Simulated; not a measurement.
# Ionisation energy of 1T-HgF₂ bilayer

1T-HgF₂ bilayer between vacuum on both sides (PBEsol-D3(BJ), 18 × 18 k-points in the plane). The curve is the electrostatic potential energy of an electron, averaged over planes parallel to the surface; zero is the valence edge.

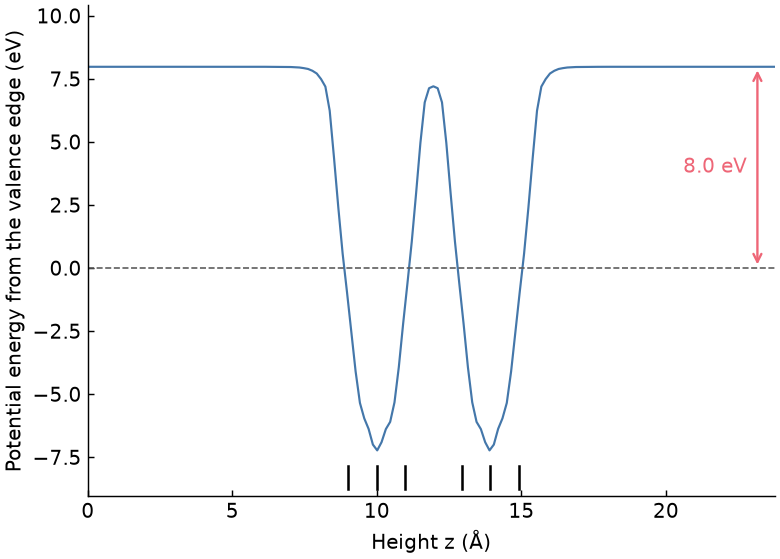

Away from the layers the potential is flat, and its height above the valence edge is the ionisation energy: 8.0 eV on both faces. The ticks at the foot mark the six atomic layers, 5.9 Å from the first to the last. Near the atoms the curve depends on how their cores are smoothed; only its flat parts count here. PBEsol puts the valence edge too high as a rule, so measured ionisation energies tend to be larger. Whether such a sheet can be made isn't tested here.

Values given without a source come from calculations.

Measured cost: 18 s on 4 threads of Intel Xeon Platinum 8488C (Sapphire Rapids), shared host (SCF, bands and DOS, PBEsol-D3(BJ), HgF2, 6 atoms, k-mesh 18×18×1, cutoff 420 eV).
